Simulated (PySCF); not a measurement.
NMR shielding calculation, with input and output: C$_{4}$H$_{12}$BN

- system: C$_{4}$H$_{12}$BN, SMILES CCNB(C)C
- method: GIAO PBE0/def2-SVPD NMR shielding, non-relativistic, gas phase (PySCF 2.14.0)

The geometry comes from this level: GFN2-xTB. It belongs to a series of runs on one base structure; here: PBE0/def2-SVPD; grid level 3. Figures and captions count atoms from 1; the log counts them from 0 in places.

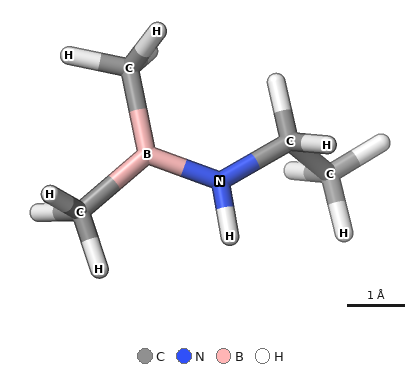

*The input geometry (stick view, seen at a tilt).*

**Input**
```
{"job": {"kind": "nmr", "xc": "PBE0", "basis": "def2-SVPD", "pop": false, "grid": 3}, "charge": 0, "multiplicity": 1}
C      2.522808     0.550776     0.063345
C      1.323475     0.238187     0.957340
N      0.355304    -0.591633     0.275649
B     -0.965462    -0.318921    -0.040304
C     -1.806687    -1.417090    -0.825268
C     -1.639339     1.061195     0.380025
H      3.231108     1.185079     0.590224
H      2.193516     1.063828    -0.837292
H      3.031127    -0.366253    -0.229256
H      1.671520    -0.270437     1.866750
H      0.834338     1.166079     1.254062
H      0.759159    -1.474154    -0.007518
H     -2.663234    -1.741704    -0.236446
H     -2.210569    -1.013701    -1.752220
H     -1.231589    -2.305457    -1.080208
H     -2.677851     1.126844     0.065773
H     -1.115834     1.910904    -0.055692
H     -1.620550     1.202778     1.459698
```

The first line tells a small driver script what to run in PySCF; the rest is the geometry in Å.

Launched with:
```bash
OMP_NUM_THREADS=1 python <driver script> task.json out
```

**Log**
```
coarse grid: 13936 points
cycle   1  E = -238.7529494136  dE =  3.295e-01  |g| = 5.187e-01  |ddm| = 7.002e+00
cycle   2  E = -238.7398689508  dE =  1.308e-02  |g| = 5.722e-01  |ddm| = 1.723e+00
cycle   3  E = -238.8264859605  dE = -8.662e-02  |g| = 3.955e-02  |ddm| = 9.027e-01
cycle   4  E = -238.8266618924  dE = -1.759e-04  |g| = 2.895e-02  |ddm| = 8.230e-02
cycle   5  E = -238.8268441347  dE = -1.822e-04  |g| = 4.386e-03  |ddm| = 3.404e-02
cycle   6  E = -238.8268485036  dE = -4.369e-06  |g| = 1.102e-03  |ddm| = 1.097e-02
final grid: 202120 points
cycle   7  E = -238.8577655142  dE = -5.851e-05  |g| = 8.945e-03  |ddm| = 1.858e-01
cycle   8  E = -238.8577611579  dE =  4.356e-06  |g| = 9.948e-03  |ddm| = 3.697e-02
cycle   9  E = -238.8577866244  dE = -2.547e-05  |g| = 6.606e-04  |ddm| = 1.494e-02
cycle  10  E = -238.8577867078  dE = -8.338e-08  |g| = 2.889e-04  |ddm| = 1.211e-03
cycle  11  E = -238.8577867260  dE = -1.818e-08  |g| = 4.429e-05  |ddm| = 5.118e-04
cycle  12  E = -238.8577867265  dE = -4.829e-10  |g| = 9.288e-06  |ddm| = 1.553e-04
```

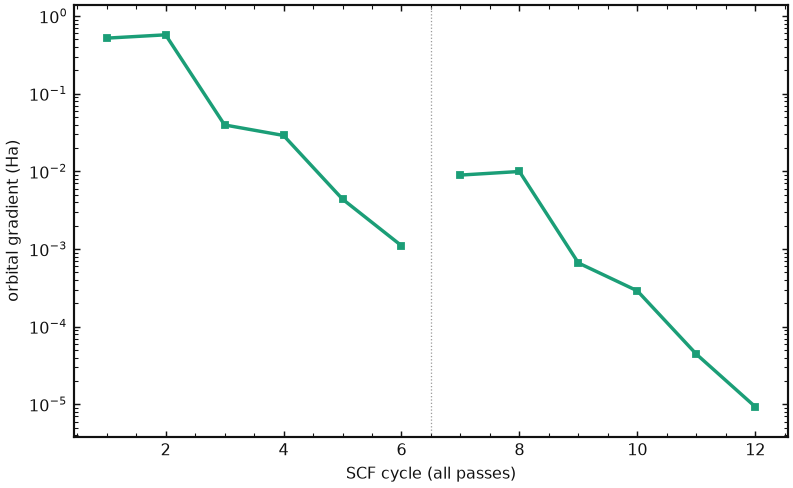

*Convergence of the self-consistent field: orbital gradient against the SCF cycle. The dotted line marks the change from a coarse to the final integration grid.*

The first 6 cycles use a coarse grid, the final grid takes over at cycle 7, and the field converges after 12 cycles in all.

```
converged SCF energy = -238.8577867265

GIAO shielding tensors (ppm)
atom      isotropic    diamagn.    paramagn.     s11        s22        s33       span
  0 C      175.508     254.027     -78.518    160.187    173.203    193.136     32.949
  1 C      154.256     251.592     -97.336    134.839    150.524    177.404     42.565
  2 N      145.000     276.689    -131.690     57.864    177.298    199.838    141.974
  3 B       66.771     225.691    -158.921     37.026     44.499    118.787     81.760
  4 C      186.114     259.012     -72.897    177.687    178.952    201.705     24.017
  5 C      193.894     242.362     -48.468    188.960    196.002    196.720      7.760
  6 H       30.702      21.849       8.853     26.512     27.794     37.799     11.287
  7 H       30.771      32.798      -2.027     27.122     29.665     35.526      8.404
  8 H       30.782      28.455       2.327     27.152     29.097     36.097      8.945
  9 H       28.756      31.376      -2.620     23.617     28.069     34.583     10.967
 10 H       28.610      37.105      -8.495     23.688     30.003     32.141      8.453
 11 H       27.898      44.095     -16.197     21.941     30.036     31.715      9.774
 12 H       31.410      27.419       3.992     27.899     29.488     36.845      8.946
 13 H       31.392      30.120       1.272     27.958     29.564     36.654      8.696
 14 H       31.952      36.331      -4.379     27.874     30.769     37.214      9.340
 15 H       31.521      33.545      -2.024     27.277     30.270     37.016      9.739
 16 H       31.665      31.719      -0.054     27.148     30.718     37.130      9.982
 17 H       31.652      29.199       2.452     27.220     30.338     37.396     10.176
```

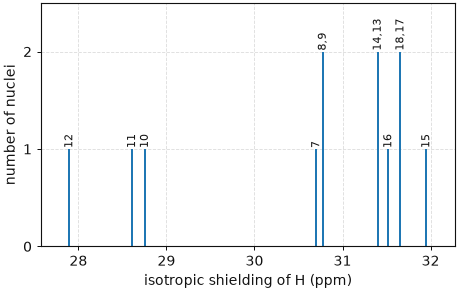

*Isotropic shieldings of the hydrogen nuclei in this fixed geometry, labelled by atom number; shielding grows to the right, so chemical shift grows to the left.*

The least shielded is H12 (27.9 ppm), the most shielded H15 (32.0 ppm).

**Summary**

```json
{"quantity": "outcome", "value": "converged"}
{"quantity": "total energy", "value": "−238.857787 hartree"}
{"quantity": "HOMO", "value": "−7.41 eV"}
{"quantity": "LUMO", "value": "0.42 eV"}
{"quantity": "dipole moment", "value": "1.49 D"}
{"quantity": "isotropic shielding, C", "value": "154.3 to 193.9 ppm"}
{"quantity": "isotropic shielding, N", "value": "145.0 ppm"}
{"quantity": "isotropic shielding, B", "value": "66.8 ppm"}
{"quantity": "isotropic shielding, H", "value": "27.9 to 32.0 ppm"}
{"quantity": "hardware", "value": "1 CPU thread, shared host"}
{"quantity": "wall time", "value": "39 s"}
{"quantity": "peak memory", "value": "0.9 GiB"}
```

**Remarks**

Settings chosen away from the usual ones: PBE0/def2-SVPD; grid level 3.

Hardware: one thread of Arm Neoverse V1. The machine was shared with other jobs.
